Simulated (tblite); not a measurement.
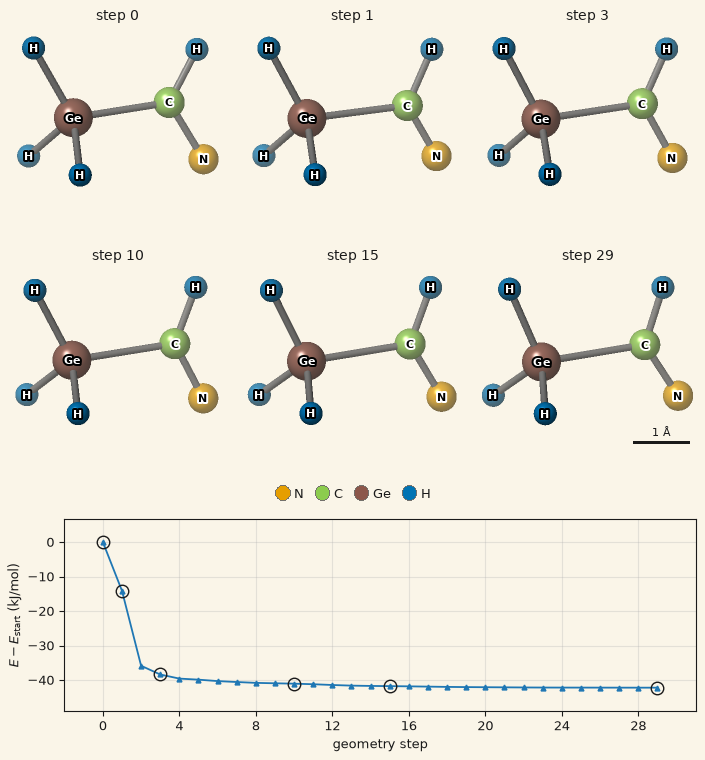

Frames of a relaxation of CH4GeN (multiplicity 2), marked on the history of the run. Style: ball-and-stick. Shown at a tilt.

Method: GFN2-xTB geometry optimisation, gas phase in tblite 0.8.0. 

### Describe the path.

Over 29 geometry steps the energy falls by 42.2 kJ/mol. The atom that moves furthest after the best rigid fit is an H atom (0.13 Å). Largest moves by element: H 0.13 Å, C 0.12 Å, N 0.11 Å, Ge 0.08 Å. Some distances before and after: C–Ge 1.889 → 2.034 Å, C–N 1.299 → 1.204 Å, Ge–H 1.553 → 1.494 Å, Ge–H 1.536 → 1.506 Å. Among the angles between lasting bonds that change: Ge–C–H 123.4° → 112.8°, N–C–H 118.8° → 128.0°, C–Ge–H 115.5° → 109.0°. From step 0 to 1: the C atom moves most (0.09 Å), energy −14.1 kJ/mol. From step 1 to 3: the N atom moves most (0.04 Å), energy −24.3 kJ/mol. From step 3 to 10: an H atom moves most (0.05 Å), energy −2.66 kJ/mol. From step 10 to 15: the N atom moves most (0.07 Å), energy −0.71 kJ/mol. From step 15 to 29: an H atom moves most (0.07 Å), energy −0.45 kJ/mol.

The GFN2-xTB geometry optimisation behind this (7 atoms in its input) took 0.09 s on one thread of Arm Neoverse V1, with a peak memory of 0.18 GiB. The host was shared with other jobs.
